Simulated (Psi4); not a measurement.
**CH4MgO (SMILES C[O][MgH]): CCSD(T)/6-31G(d) (spherical functions, sweep point 3)**

What is the energy change on altering one bond length of CH4MgO at CCSD(T)/6-31G* (spherical functions, sweep point 3)? 

Program for the calculation: Psi4 1.11.

## Step 1: Starting point

CH4MgO: 7 atoms, total charge 0, spin state singlet. SMILES: `C[O][MgH]`. The coordinates come from a PBE0-D4/def2-TZVP relaxation.

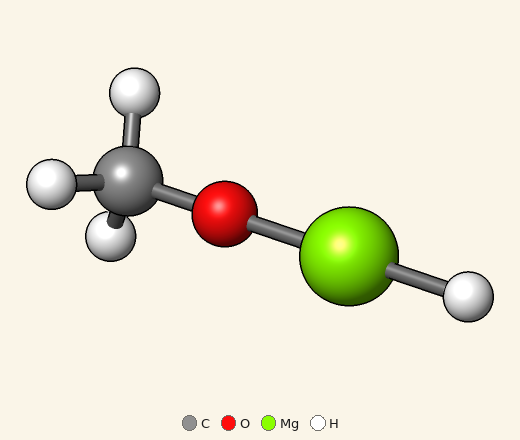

The structure, seen from a chosen angle (carbon grey, oxygen red, magnesium green, hydrogen white).

## Step 2: The energy at CCSD(T)/6-31G(d) (spherical functions, sweep point 3)

job.in reads:

```
memory 1600 mb

molecule m {
  0 1
  C     -0.635000     0.951300    -0.089400
  O      0.128300    -0.189100     0.009300
  Mg     1.107300    -1.649800     0.135000
  H     -0.913300     1.167900    -1.131200
  H     -0.101600     1.834300     0.291900
  H     -1.570400     0.867800     0.483200
  H      2.046100    -3.050400     0.255500
  symmetry c1
}

set globals {
  puream          true
  scf_type        pk
  num_frozen_docc 3
}

E = energy('ccsd(t)/6-31G*')
```

Run with:

```console
psi4 -n 1 job.in job.out
```

job.out:

```text
[...]
  Running in c1 symmetry.
[...]
  Nuclear repulsion =   86.250554313949721
[...]
  Multiplicity = 1
[...]
  Nalpha       = 15
  Nbeta        = 15
[...]
    Number of basis functions: 54
[...]
   @RHF iter   1:  -314.53685081942791   -9.39581e-01   9.53656e-03 DIIS/ADIIS
[...]
   @RHF iter  10:  -314.65798089648365   -4.32010e-12   5.26857e-09 DIIS
[...]
    Orbital Energies [Eh]
    ---------------------
    Doubly Occupied:
       1A    -49.008792     2A    -20.491803     3A    -11.245200
       4A     -3.761655     5A     -2.282381     6A     -2.282381
       7A     -2.280505     8A     -1.271893     9A     -0.876786
      10A     -0.586171    11A     -0.583837    12A     -0.583808
      13A     -0.398522    14A     -0.396463    15A     -0.396451
[...]
  @RHF Final Energy:  -314.65798089648365
   => Energetics <=
    Nuclear Repulsion Energy =             86.2505543139497206
    One-Electron Energy =                -608.9237715549969607
    Two-Electron Energy =                 208.0152363445636468
    Total Energy =                       -314.6579808964836502
[...]
 Multipole Moments:
 ------------------------------------------------------------------------------------
     Multipole            Electronic (a.u.)      Nuclear  (a.u.)        Total (a.u.)
 ------------------------------------------------------------------------------------
 L = 1.  Multiply by 2.5417464519 to convert [e a0] to [Debye]
 Dipole X            :          1.7846213           -1.8650541           -0.0804328
 Dipole Y            :         -2.6660925            2.7865159            0.1204234
 Dipole Z            :          0.2307278           -0.2412318           -0.0105040
 Magnitude           :                                                    0.1451949
[...]
      * MP2 total energy                      = -314.999396841649059
[...]
      * CCSD total energy                     = -315.024181550674427
[...]
      * CCSD(T) total energy                  = -315.032086692694122
[...]
```

It took 14 s on 1 thread of Intel Xeon Platinum 8488C (Sapphire Rapids), shared host; peak memory 0.25 GiB.

## Step 3: The distorted shape, same level

input.dat reads:

```
memory 1600 mb

molecule {
  0 1
  C     -0.412351     0.778013     0.744072
  O      0.350949    -0.362387     0.842772
  Mg     1.329949    -1.823087     0.968472
  H     -0.913300     1.167900    -1.131200
  H      0.121049     1.661013     1.125372
  H     -1.347751     0.694513     1.316672
  H      2.268749    -3.223687     1.088972
  symmetry c1
}

set {
  basis           6-31G*
  puream          true
  scf_type        pk
  num_frozen_docc 3
}

e, wfn = energy("ccsd(t)", return_wfn=True)
```

Run with:

```console
psi4 -n 1 input.dat output.dat
```

output.dat:

```text
[...]
  Running in c1 symmetry.
[...]
  Nuclear repulsion =   83.992250553837891
[...]
  Multiplicity = 1
[...]
  Nalpha       = 15
  Nbeta        = 15
[...]
    Number of basis functions: 54
[...]
   @RHF iter   1:  -314.38720790178553   -1.14072e+00   9.57032e-03 DIIS/ADIIS
[...]
   @RHF iter  11:  -314.52553734506171   -4.37694e-12   6.75510e-09 DIIS
[...]
    Orbital Energies [Eh]
    ---------------------
    Doubly Occupied:
       1A    -49.029877     2A    -20.534356     3A    -11.334478
       4A     -3.782162     5A     -2.302718     6A     -2.302682
       7A     -2.301300     8A     -1.307265     9A     -0.872844
      10A     -0.621782    11A     -0.620013    12A     -0.520896
      13A     -0.432307    14A     -0.408891    15A     -0.319076
[...]
  @RHF Final Energy:  -314.52553734506171
   => Energetics <=
    Nuclear Repulsion Energy =             83.9922505538378914
    One-Electron Energy =                -603.6542791478971139
    Two-Electron Energy =                 205.1364912489974301
    Total Energy =                       -314.5255373450617071
[...]
 Multipole Moments:
 ------------------------------------------------------------------------------------
     Multipole            Electronic (a.u.)      Nuclear  (a.u.)        Total (a.u.)
 ------------------------------------------------------------------------------------
 L = 1.  Multiply by 2.5417464519 to convert [e a0] to [Debye]
 Dipole X            :          2.3371081           -2.0586822            0.2784259
 Dipole Y            :         -3.1870541            2.9372160           -0.2498381
 Dipole Z            :          1.8393028           -0.9660659            0.8732369
 Magnitude           :                                                    0.9499910
[...]
      * MP2 total energy                      = -314.880782076355331
[...]
      * CCSD total energy                     = -314.915952110058186
[...]
      * CCSD(T) total energy                  = -314.929122960176471
[...]
```

Wall time 10 s (1 thread of Intel Xeon Platinum 8488C (Sapphire Rapids), shared host); peak memory 0.25 GiB.

## Step 4: Summary of results

At CCSD(T)/6-31G* (spherical functions, sweep point 3), 3 core orbitals frozen:

```
                                                         quantity          value
                                        first shape: total energy  -315.03209 Eh
                 first shape: HOMO energy (Hartree–Fock orbitals)      -10.79 eV
                 first shape: LUMO energy (Hartree–Fock orbitals)        1.88 eV
               first shape: HOMO–LUMO gap (Hartree–Fock orbitals)       12.67 eV
         first shape: correlation energy (3 core orbitals frozen)     -374.1 mEh
                                      first shape: (T) correction      -7.91 mEh
                                       first shape: T1 diagnostic          0.014
                                    distorted shape: total energy  -314.92912 Eh
             distorted shape: HOMO energy (Hartree–Fock orbitals)       -8.68 eV
             distorted shape: LUMO energy (Hartree–Fock orbitals)        1.54 eV
           distorted shape: HOMO–LUMO gap (Hartree–Fock orbitals)       10.22 eV
     distorted shape: correlation energy (3 core orbitals frozen)     -403.6 mEh
                                  distorted shape: (T) correction     -13.17 mEh
                                   distorted shape: T1 diagnostic          0.021
energy change with the C1–H4 bond stretched from 1.100 to 1.980 Å       2.802 eV
```

**Reading.** With the C1–H4 bond stretched from 1.100 to 1.980 Å the energy rises by 2.80 eV (65 kcal/mol). The first shape isn't relaxed at this level, so the change isn't measured from a minimum. The triples (first shape) make up 2.1 % of the correlation energy. The T1 diagnostic (distorted shape) of 0.021 is above the customary mark for such species, so a single reference may not serve. The triples (distorted shape) make up 3.3 % of the correlation energy.
